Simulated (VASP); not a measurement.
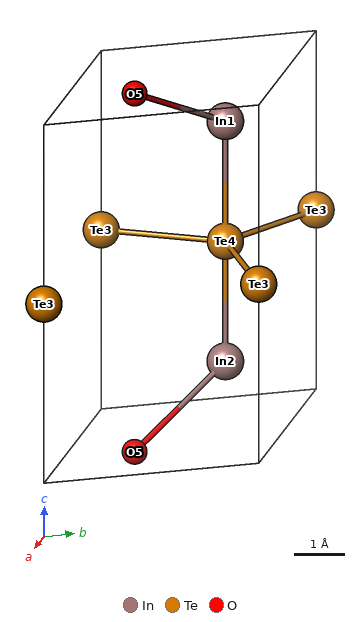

**Figure 1.** The structure as given in the input (ball-and-stick view of the cell of the calculation, seen at an oblique angle; atoms are numbered from 1 in the order of the input). An atom can appear more than once, as a periodic image. Near neighbours in the periodic cell (some may lie outside the picture): In has 1 In at 2.56 Å, 3 O at 2.91 Å and 1 Te at 2.60 Å; Te has 3 Te at 2.61 Å; Te has 2 In at 2.60 Å and 3 Te at 2.61 Å; O has 6 In at 2.91 Å.

# Geometry relaxation, with input and output: In$_{2}$Te$_{2}$O (part 1 of 4)

System: In$_{2}$Te$_{2}$O (P-6m2, 5 atoms in the cell).
Method: Kohn-Sham DFT of a periodic cell, PBE, VASP PAW PBE potentials, recommended, no spin polarisation (VASP 6.6.1).

The structure was built on a prototype by a generator; it need not be a known phase.

## INCAR
```
SYSTEM = In2Te2O
PREC = Normal
ENCUT = 520
EDIFF = 1E-4
ISMEAR = 0
SIGMA = 0.15
LREAL = .FALSE.
LASPH = .TRUE.
NELM = 60
ALGO = Fast
ISIF = 3
LWAVE = .FALSE.
LCHARG = .FALSE.
GGA = PE
IBRION = 2
NSW = 24
EDIFFG = -0.08
```

## KPOINTS
```
regular mesh
0
G
  4 4 2
  0 0 0
```

## POSCAR
```
In2Te2O
1.0
    4.5217638000      0.0000000000      0.0000000000
   -2.2608819000      3.9159623200      0.0000000000
    0.0000000000      0.0000000000      7.7617330900
In Te O
2 2 1
Direct
    0.3333333300      0.6666666700      0.8350600000
    0.3333333300      0.6666666700      0.1649400000
    0.0000000000      0.0000000000      0.5000000000
    0.3333333300      0.6666666700      0.5000000000
    0.6666666700      0.3333333300      0.0000000000
```

Run on 1 thread of Intel Xeon (Sapphire Rapids), 256 GiB of memory available, shared host.

Run as:
```bash
cat potpaw_PBE.64/In_d/POTCAR potpaw_PBE.64/Te/POTCAR potpaw_PBE.64/O/POTCAR > POTCAR
mpirun -np 1 vasp_std > vasp.out
```

## OSZICAR
```
N       E                     dE             d eps       ncg     rms          rms(c)
DAV:   1     0.422925450245E+03    0.42293E+03   -0.20357E+04   416   0.183E+03
DAV:   2     0.500333505603E+02   -0.37289E+03   -0.36646E+03   420   0.439E+02
DAV:   3    -0.123067205480E+02   -0.62340E+02   -0.60555E+02   554   0.177E+02
DAV:   4    -0.161561800194E+02   -0.38495E+01   -0.38108E+01   456   0.428E+01
DAV:   5    -0.163358018489E+02   -0.17962E+00   -0.17898E+00   606   0.973E+00    0.237E+01
RMM:   6    -0.144336945324E+02    0.19021E+01   -0.11436E+01   443   0.129E+01    0.225E+01
RMM:   7    -0.130757259545E+02    0.13580E+01   -0.39062E+00   455   0.111E+01    0.107E+01
RMM:   8    -0.122607262365E+02    0.81500E+00   -0.13048E+00   479   0.667E+00    0.183E+00
RMM:   9    -0.122506262797E+02    0.10100E-01   -0.38314E-01   491   0.402E+00    0.803E-01
RMM:  10    -0.122589074970E+02   -0.82812E-02   -0.15524E-01   508   0.171E+00    0.467E-01
RMM:  11    -0.122604664205E+02   -0.15589E-02   -0.30139E-02   521   0.104E+00    0.320E-01
RMM:  12    -0.122623032301E+02   -0.18368E-02   -0.13348E-02   480   0.531E-01    0.211E-01
RMM:  13    -0.122620936046E+02    0.20963E-03   -0.62870E-03   511   0.341E-01    0.917E-02
RMM:  14    -0.122623026163E+02   -0.20901E-03   -0.23364E-03   354   0.175E-01    0.102E-01
RMM:  15    -0.122623988963E+02   -0.96280E-04   -0.98699E-04   268   0.123E-01
   1 F= -.12262399E+02 E0= -.12240709E+02  d E =-.122624E+02
       N       E                     dE             d eps       ncg     rms          rms(c)
DAV:   1    -0.570004692207E+02   -0.44738E+02   -0.19914E+03   506   0.833E+02    0.163E+02
RMM:   2    -0.334623288825E+02    0.23538E+02   -0.12203E+02   445   0.126E+02    0.448E+01
RMM:   3    -0.473533780705E+02   -0.13891E+02   -0.12846E+02   482   0.955E+01    0.613E+01
RMM:   4    -0.233007722053E+02    0.24053E+02   -0.27959E+01   440   0.376E+01    0.550E+01
RMM:   5    -0.265534981514E+02   -0.32527E+01   -0.13659E+01   477   0.160E+01    0.443E+01
RMM:   6    -0.188759470946E+02    0.76776E+01   -0.21048E+00   512   0.850E+00    0.261E+01
RMM:   7    -0.165566651436E+02    0.23193E+01   -0.10897E+01   535   0.225E+01    0.319E+01
RMM:   8    -0.168340906314E+02   -0.27743E+00   -0.95376E-01   532   0.568E+00    0.183E+01
RMM:   9    -0.164434502230E+02    0.39064E+00   -0.16558E-01   600   0.302E+00    0.149E+01
RMM:  10    -0.165406694047E+02   -0.97219E-01   -0.38675E-02   577   0.949E-01    0.159E+01
RMM:  11    -0.144330342280E+02    0.21076E+01   -0.14351E+00   601   0.323E+00    0.451E+00
RMM:  12    -0.144391262561E+02   -0.60920E-02   -0.23137E-01   546   0.112E+00    0.459E+00
RMM:  13    -0.143589135709E+02    0.80213E-01   -0.12107E-01   512   0.764E-01    0.391E+00
RMM:  14    -0.141083529279E+02    0.25056E+00   -0.18458E-01   611   0.155E+00    0.297E+00
RMM:  15    -0.139738240869E+02    0.13453E+00   -0.45222E-01   569   0.163E+00    0.175E+00
RMM:  16    -0.139911562759E+02   -0.17332E-01   -0.14087E-01   479   0.606E-01    0.232E+00
RMM:  17    -0.139985842852E+02   -0.74280E-02   -0.54766E-02   554   0.772E-01    0.140E+00
RMM:  18    -0.139900086308E+02    0.85757E-02   -0.20142E-02   521   0.432E-01    0.105E+00
RMM:  19    -0.139903215602E+02   -0.31293E-03   -0.85515E-03   509   0.401E-01    0.119E+00
RMM:  20    -0.139823125853E+02    0.80090E-02   -0.31948E-02   576   0.540E-01    0.744E-01
RMM:  21    -0.139828715988E+02   -0.55901E-03   -0.82457E-03   388   0.212E-01    0.759E-01
RMM:  22    -0.139819680443E+02    0.90355E-03   -0.33962E-03   296   0.113E-01    0.693E-01
RMM:  23    -0.139799549618E+02    0.20131E-02   -0.16884E-03   370   0.144E-01    0.440E-01
RMM:  24    -0.139802639031E+02   -0.30894E-03   -0.13312E-03   370   0.166E-01    0.277E-01
RMM:  25    -0.139801988670E+02    0.65036E-04   -0.44808E-04   314   0.146E-01
   2 F= -.13980199E+02 E0= -.13941929E+02  d E =-.171780E+01
       N       E                     dE             d eps       ncg     rms          rms(c)
DAV:   1    -0.184803669468E+02   -0.45001E+01   -0.10057E+02   526   0.115E+02    0.178E+01
RMM:   2    -0.187335209287E+02   -0.25315E+00   -0.41852E+01   460   0.436E+01    0.113E+01
RMM:   3    -0.145692094209E+02    0.41643E+01   -0.41752E+00   454   0.141E+01    0.532E+00
RMM:   4    -0.167873301191E+02   -0.22181E+01   -0.62966E+00   463   0.104E+01    0.173E+01
RMM:   5    -0.141314335851E+02    0.26559E+01   -0.21087E+00   513   0.746E+00    0.174E+00
RMM:   6    -0.141986351318E+02   -0.67202E-01   -0.43509E-01   602   0.314E+00    0.224E+00
RMM:   7    -0.142783453538E+02   -0.79710E-01   -0.18906E-01   570   0.152E+00    0.295E+00
RMM:   8    -0.142623982851E+02    0.15947E-01   -0.32733E-02   473   0.122E+00    0.240E+00
RMM:   9    -0.141535269423E+02    0.10887E+00   -0.80087E-02   500   0.101E+00    0.114E+00
RMM:  10    -0.141416958561E+02    0.11831E-01   -0.21253E-02   559   0.479E-01    0.850E-01
RMM:  11    -0.141419318178E+02   -0.23596E-03   -0.26728E-03   404   0.218E-01    0.798E-01
RMM:  12    -0.141387096489E+02    0.32222E-02   -0.21529E-03   437   0.267E-01    0.856E-01
RMM:  13    -0.141256192716E+02    0.13090E-01   -0.83083E-03   560   0.381E-01    0.910E-01
RMM:  14    -0.141147311456E+02    0.10888E-01   -0.25121E-03   402   0.188E-01    0.696E-01
RMM:  15    -0.141106222059E+02    0.41089E-02   -0.16663E-03   407   0.204E-01    0.691E-01
RMM:  16    -0.140954488103E+02    0.15173E-01   -0.20661E-02   561   0.460E-01    0.161E-01
RMM:  17    -0.140961778257E+02   -0.72902E-03   -0.24832E-03   413   0.223E-01    0.157E-01
RMM:  18    -0.140961351553E+02    0.42670E-04   -0.98728E-04   304   0.109E-01
   3 F= -.14096135E+02 E0= -.14068051E+02  d E =-.183374E+01
       N       E                     dE             d eps       ncg     rms          rms(c)
DAV:   1    -0.141580316405E+02   -0.61854E-01   -0.15551E+00   508   0.164E+01    0.193E+00
RMM:   2    -0.142647439680E+02   -0.10671E+00   -0.41888E-01   443   0.450E+00    0.459E+00
RMM:   3    -0.140988813428E+02    0.16586E+00   -0.10104E-01   455   0.157E+00    0.564E-01
RMM:   4    -0.140974846453E+02    0.13967E-02   -0.31914E-02   520   0.163E+00    0.444E-01
RMM:   5    -0.140959679971E+02    0.15166E-02   -0.46313E-03   492   0.470E-01    0.266E-01
RMM:   6    -0.140959236706E+02    0.44327E-04   -0.13206E-03   476   0.285E-01    0.247E-01
RMM:   7    -0.140959426630E+02   -0.18992E-04   -0.27044E-04   253   0.129E-01
   4 F= -.14095943E+02 E0= -.14069529E+02  d E =-.183354E+01
       N       E                     dE             d eps       ncg     rms          rms(c)
DAV:   1    -0.141073161212E+02   -0.11392E-01   -0.33770E-01   526   0.759E+00    0.942E-01
RMM:   2    -0.141395730436E+02   -0.32257E-01   -0.11597E-01   455   0.213E+00    0.239E+00
RMM:   3    -0.140941395892E+02    0.45433E-01   -0.31482E-02   463   0.786E-01    0.290E-01
RMM:   4    -0.140940737834E+02    0.65806E-04   -0.69676E-03   507   0.761E-01    0.222E-01
RMM:   5    -0.140936615052E+02    0.41228E-03   -0.11477E-03   455   0.226E-01    0.122E-01
RMM:   6    -0.140936754891E+02   -0.13984E-04   -0.27341E-04   253   0.143E-01
   5 F= -.14093675E+02 E0= -.14066756E+02  d E =-.183128E+01
       N       E                     dE             d eps       ncg     rms          rms(c)
DAV:   1    -0.141117487226E+02   -0.18087E-01   -0.12577E+00   572   0.838E+00    0.892E-01
RMM:   2    -0.141115224670E+02    0.22626E-03   -0.60668E-02   461   0.198E+00    0.933E-01
RMM:   3    -0.140993372960E+02    0.12185E-01   -0.18326E-02   465   0.833E-01    0.368E-01
RMM:   4    -0.140975156853E+02    0.18216E-02   -0.42836E-03   460   0.704E-01    0.696E-02
RMM:   5    -0.140975639581E+02   -0.48273E-04   -0.17357E-03   511   0.304E-01    0.850E-02
RMM:   6    -0.140975823613E+02   -0.18403E-04   -0.27971E-04   263   0.145E-01
   6 F= -.14097582E+02 E0= -.14070014E+02  d E =-.390687E-02
       N       E                     dE             d eps       ncg     rms          rms(c)
DAV:   1    -0.141092760336E+02   -0.11712E-01   -0.90004E-01   580   0.712E+00    0.773E-01
RMM:   2    -0.141160400892E+02   -0.67641E-02   -0.61768E-02   453   0.176E+00    0.103E+00
RMM:   3    -0.140990741353E+02    0.16966E-01   -0.14915E-02   457   0.779E-01    0.216E-01
RMM:   4    -0.140983881468E+02    0.68599E-03   -0.46952E-03   491   0.624E-01    0.133E-01
RMM:   5    -0.140983428729E+02    0.45274E-04   -0.13448E-03   468   0.277E-01    0.846E-02
RMM:   6    -0.140983615125E+02   -0.18640E-04   -0.27375E-04   265   0.152E-01
   7 F= -.14098362E+02 E0= -.14070396E+02  d E =-.468602E-02
       N       E                     dE             d eps       ncg     rms          rms(c)
DAV:   1    -0.140986941659E+02   -0.35129E-03   -0.14751E-02   616   0.102E+00    0.166E-01
RMM:   2    -0.140999366780E+02   -0.12425E-02   -0.34135E-03   411   0.316E-01    0.409E-01
RMM:   3    -0.140983822499E+02    0.15544E-02   -0.88199E-04   305   0.146E-01    0.512E-02
RMM:   4    -0.140984265539E+02   -0.44304E-04   -0.40415E-04   295   0.132E-01
   8 F= -.14098427E+02 E0= -.14070633E+02  d E =-.475106E-02
```

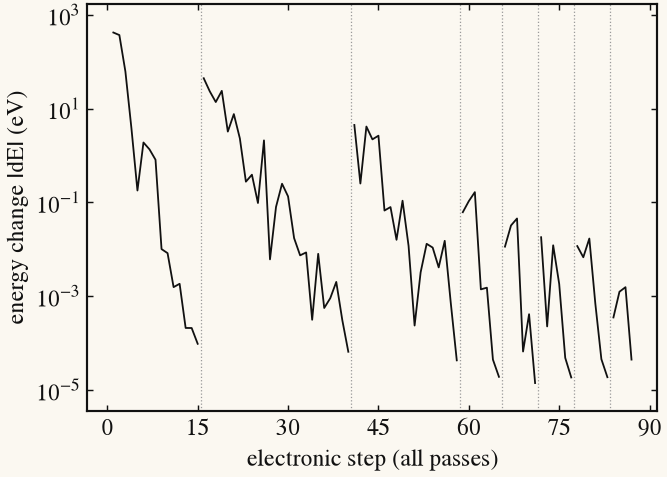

**Figure 2.** Convergence of the self-consistent field: energy change |dE| against the electronic step. Each stretch between dotted lines is the SCF of one geometry step of a relaxation. The 8 ionic steps take 4 to 25 electronic steps each. The density is held fixed in the first few steps, and dE rises again when its update begins.

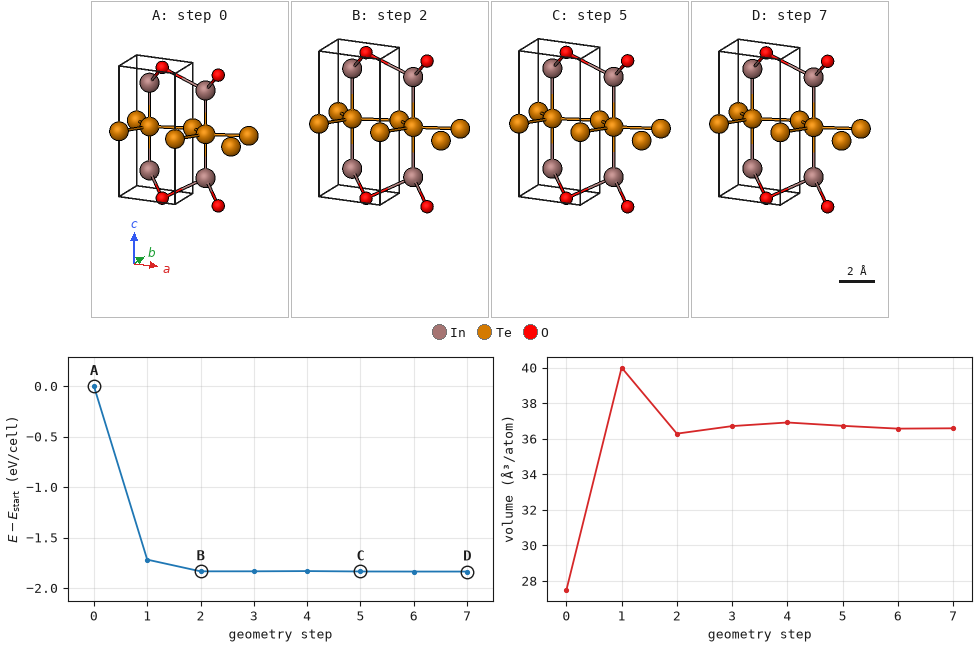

**Figure 3.** Frames of the relaxation (ball-and-stick view of the cell of the calculation, repeated 2 × 1 × 1, seen slightly off an axis) above the curves, on which the letters mark them (steps are counted from 0).

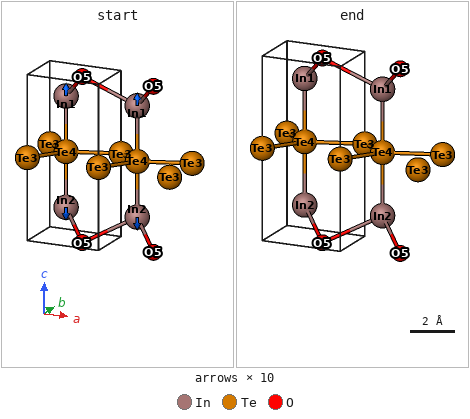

**Figure 4.** Before (left) and after (right) the relaxation, at one scale (ball-and-stick view of the cell of the calculation, repeated 2 × 1 × 1, seen slightly off an axis). The blue arrows give the displacements (without the part carried along by the change of the cell), magnified 10 times. The largest moves relative to the cell, 0.064 Å, are those of In1 and In2. O and Te stay in place. The drawn cell changes as follows: a = b 4.522 → 4.947 Å (+9.4 %), c 7.762 → 8.633 Å (+11.2 %); the volume changes by +33.1 %. Among the contacts that change: In1–Te4 2.601 → 2.957 Å, In1–O5 2.908 → 3.163 Å, Te3–Te4 2.611 → 2.856 Å, In1–In2 2.560 → 2.719 Å. The space group stays P-6m2 (No. 187). The energy falls by 1.836 eV per cell of the calculation in 7 geometry steps. Largest force component: 1.8 eV/Å at the start, 0.036 eV/Å at the end. (Atoms are counted from 1 in the order of the input.)

## Parts of OUTCAR
```
SYSTEM = In2Te2O
   PREC = Normal
   ENCUT = 520
   EDIFF = 1E-4
   ISMEAR = 0
   LREAL = .FALSE.
   LASPH = .TRUE.
   NELM = 60
   ISIF = 3
   GGA = PE
   IBRION = 2
   NSW = 24
   EDIFFG = -0.08

 ion  position               nearest neighbor table
   1  0.333  0.667  0.835-   2 2.56   4 2.60   5 2.91   5 2.91   5 2.91   3 3.68   3 3.68   3 3.68

   2  0.333  0.667  0.165-   1 2.56   4 2.60   5 2.91   5 2.91   5 2.91   3 3.68   3 3.68   3 3.68

   3  0.000  0.000  0.500-   4 2.61   4 2.61   4 2.61   1 3.68   2 3.68   2 3.68   1 3.68   2 3.68
                             1 3.68
   4  0.333  0.667  0.500-   1 2.60   2 2.60   3 2.61   3 2.61   3 2.61
   5  0.667  0.333  0.000-   1 2.91   2 2.91   1 2.91   2 2.91   1 2.91   2 2.91

  LATTYP: Found a hexagonal cell.
 ALAT       =     4.5217638000
 C/A-ratio  =     1.7165277607

  Lattice vectors:

 A1 = (   4.5217638000,   0.0000000000,   0.0000000000)
 A2 = (  -2.2608819000,   3.9159623200,   0.0000000000)
 A3 = (   0.0000000000,   0.0000000000,   7.7617330900)

Analysis of symmetry for initial positions (statically):
=====================================================================
 Subroutine PRICEL returns:
 Original cell was already a primitive cell.

 Routine SETGRP: Setting up the symmetry group for a
 hexagonal supercell.

 Subroutine GETGRP returns: Found 12 space group operations
 (whereof 12 operations were pure point group operations)
 out of a pool of 24 trial point group operations.

The static configuration has the point symmetry D_3h.

Analysis of symmetry for dynamics (positions and initial velocities):
=====================================================================
 Subroutine PRICEL returns:
 Original cell was already a primitive cell.

 Routine SETGRP: Setting up the symmetry group for a
 hexagonal supercell.

 Subroutine GETGRP returns: Found 12 space group operations
 (whereof 12 operations were pure point group operations)
 out of a pool of 24 trial point group operations.

The dynamic configuration has the point symmetry D_3h.

 Subroutine INISYM returns: Found 12 space group operations
 (whereof 12 operations are pure point group operations),
 and found     1 'primitive' translations

----------------------------------------------------------------------------------------

                                     Primitive cell

  volume of cell :     137.4374

  direct lattice vectors                    reciprocal lattice vectors
     4.521763800  0.000000000  0.000000000     0.221152640  0.127682536  0.000000000
    -2.260881900  3.915962320  0.000000000     0.000000000  0.255365072  0.000000000
     0.000000000  0.000000000  7.761733090     0.000000000  0.000000000  0.128837205

  length of vectors
     4.521763800  4.521763799  7.761733090     0.255365072  0.255365072  0.128837205

  position of ions in fractional coordinates (direct lattice)
     0.333333330  0.666666670  0.835060000
     0.333333330  0.666666670  0.164940000
     0.000000000  0.000000000  0.500000000
     0.333333330  0.666666670  0.500000000
     0.666666670  0.333333330  0.000000000

  ion indices of the primitive-cell ions
   primitive index   ion index
                 1           1
                 2           2
                 3           3
                 4           4
                 5           5

----------------------------------------------------------------------------------------

 KPOINTS: regular mesh

Automatic generation of k-mesh.
 Grid dimensions read from file:
 generate k-points for:    4    4    2

 Generating k-lattice:

  Cartesian coordinates                     Fractional coordinates (reciprocal lattice)
     0.055288160  0.031920634  0.000000000     0.250000000  0.000000000  0.000000000
     0.000000000  0.063841268  0.000000000     0.000000000  0.250000000  0.000000000
     0.000000000  0.000000000  0.064418603     0.000000000  0.000000000  0.500000000

  Length of vectors
     0.063841268  0.063841268  0.064418603

  Shift w.r.t. Gamma in fractional coordinates (k-lattice)
     0.000000000  0.000000000  0.000000000

 Subroutine IBZKPT returns following result:
 ===========================================

 Found      8 irreducible k-points:

 Following reciprocal coordinates:
            Coordinates               Weight
  0.000000  0.000000  0.000000      1.000000
  0.250000  0.000000  0.000000      6.000000
  0.500000  0.000000  0.000000      3.000000
  0.250000  0.250000  0.000000      6.000000
  0.000000  0.000000  0.500000      1.000000
  0.250000  0.000000  0.500000      6.000000
  0.500000  0.000000  0.500000      3.000000
  0.250000  0.250000  0.500000      6.000000
```

The PBE cell relaxation behind this (5 atoms in its input) needed 2.4 min (wall time) on one MPI rank of Intel Xeon Platinum 8488C (Sapphire Rapids). The machine was shared, so the time is rough.
